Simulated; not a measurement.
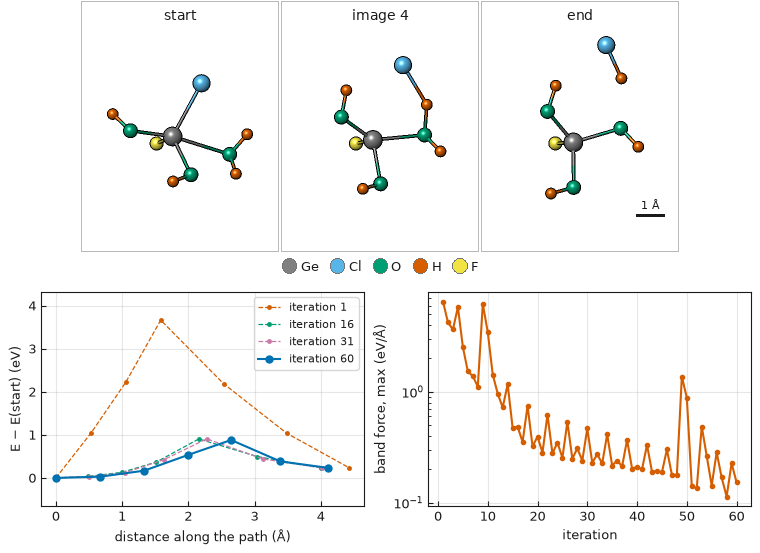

A search for the minimum-energy path of GeH$_{4}$O$_{3}$ClF by the nudged elastic band. Images are numbered from 0 (start) to 6 (end). The plot follows the band through its iterations. The picture is a ball-and-stick view, seen from a free direction.

The calculation used RKS B3LYP-D4/def2-SVP. Set-up: 5 movable images; climbing image from the first iteration; force threshold 0.05 eV/Å; iteration limit 60; optimiser L-BFGS; starting path through a guess of the saddle point.

Question: Did the band converge, and can the barrier be trusted?

Answer: The result isn't final. The band hadn't converged when the run stopped after 60 iterations. The largest component of the band force went from 6.5 to 0.15 eV/Å. The barrier read from it is provisional, though the highest image hardly moved in the last two iterations. The first iteration put the highest image at 3.66 eV. Forward barrier 0.88 eV, backward barrier 0.65 eV, with image 4 at the top; the reaction energy is +0.23 eV.

Timing: the B3LYP-D4/def2-SVP path search behind this (10 atoms in its input) lasted 12 min of wall time on 4 threads of Arm Neoverse V1, with a peak memory of 0.35 GiB. The host was shared, so the time is rough. The program was a development build.
